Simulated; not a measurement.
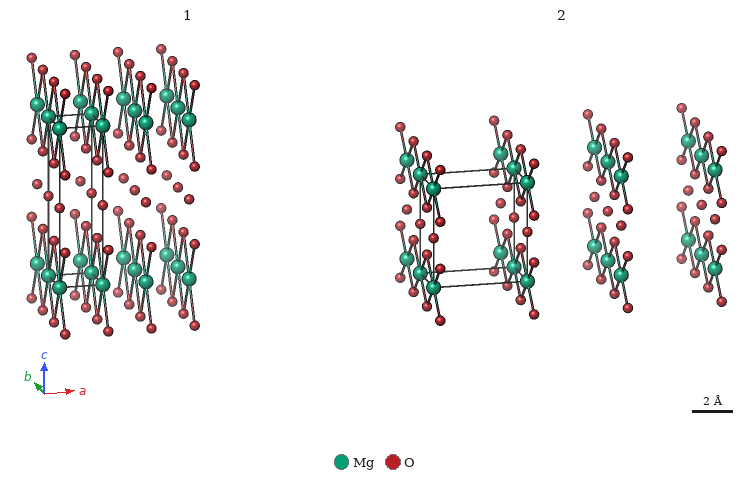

Two geometries of a crystal of MgO$_{3}$ (a generated structure, set up in Pmmm) (coarse preliminary run), drawn at one scale. One is the start of a relaxation, the other its converged end. Style: ball-and-stick. Shown: the cell of the calculation, repeated 3 × 2 × 1 with one cell outlined, slightly off an axis.

Computed with DFT PBE, scalar-relativistic, plane waves, PAW. Settings: plane-wave cutoff 420 eV; k-point mesh 8 × 8 × 2; occupations gaussian; smearing width 0.1 eV; no spin polarisation; cell and atoms relaxed; force threshold 0.04 eV/Å; at most 70 steps.

### Which one is relaxed?

Structure 2 is the relaxed one. After 36 accepted moves (48 points after the start) the energy has fallen by 6.979 eV per cell of the calculation. The largest force component goes from 1.9 to 0.0053 eV/Å. The pressure goes from −2.64 to 0.13 GPa. The line search rejected the trial step at point 12 of the run, counted from 0. The SCF was repeated 11 times at an unchanged geometry on a basis and grid sized afresh for the cell, which shifted the energy by 0.497 eV per cell of the calculation at most. The largest moves relative to the cell, 0.035 Å, are those of O atoms. Mg stays in place. The drawn cell changes as follows: a 2.276 → 4.945 Å (+117.3 %), b 2.350 → 2.809 Å (+19.5 %), c 8.444 → 5.246 Å (−37.9 %); the volume changes by +61.4 %. Among the contacts that change: Mg–Mg 2.276 → 4.945 Å, Mg–O 2.461 → 1.967 Å, Mg–Mg 2.350 → 2.809 Å. Among the angles between lasting bonds that change: Mg–O–Mg 57.0° → 91.1°, O–Mg–O 123.0° → 88.9°, O–Mg–O 57.0° → 91.1°. The space group stays Pmmm (No. 47).

The PBE cell relaxation behind this (4 atoms in its input) took 2.2 min on one thread of Intel Xeon Platinum 8375C (Ice Lake), with a peak memory of 0.41 GiB. Command: `dft run input.yaml --threads 1 --pin off --max-ram 2048MiB --backend cpu --events-out ev --progress --plain --runs-dir out`. The host was shared, and the program was a development build.
